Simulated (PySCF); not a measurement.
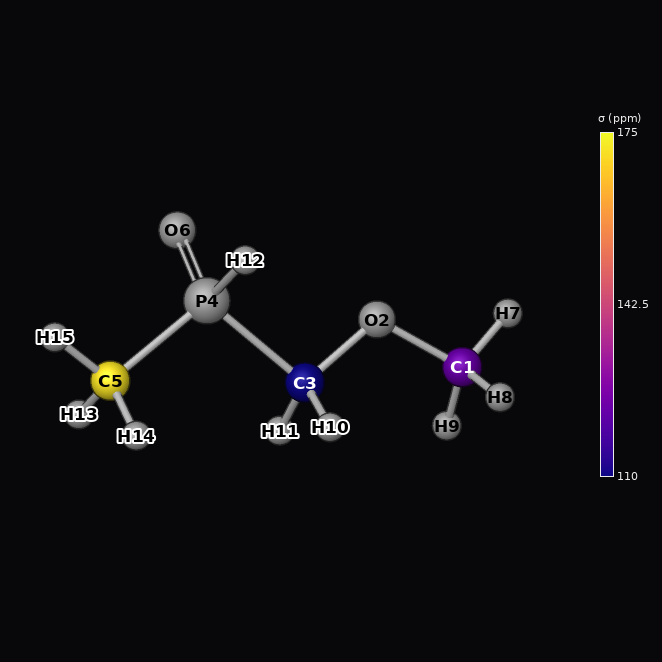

Atoms are coloured by their isotropic NMR shieldings (C only, the others grey). Geometry: an image of a reaction path computed with GFN2-xTB, not a minimum. Method: GIAO PBE0/pcSseg-1 NMR shielding, non-relativistic, gas phase (PySCF 2.14.0).

List the isotropic NMR shieldings of the C atoms.

```json
{"atom": "C1", "σ (ppm)": "122.9"}
{"atom": "C3", "σ (ppm)": "110.0"}
{"atom": "C5", "σ (ppm)": "171.5"}
```

Run time: the PBE0/pcSseg-1 NMR shielding run behind this (15 atoms in its input) needed 13 s on one thread of AMD EPYC 7R13, with a peak memory of 0.75 GiB. The host was shared with other jobs, which can slow a run.
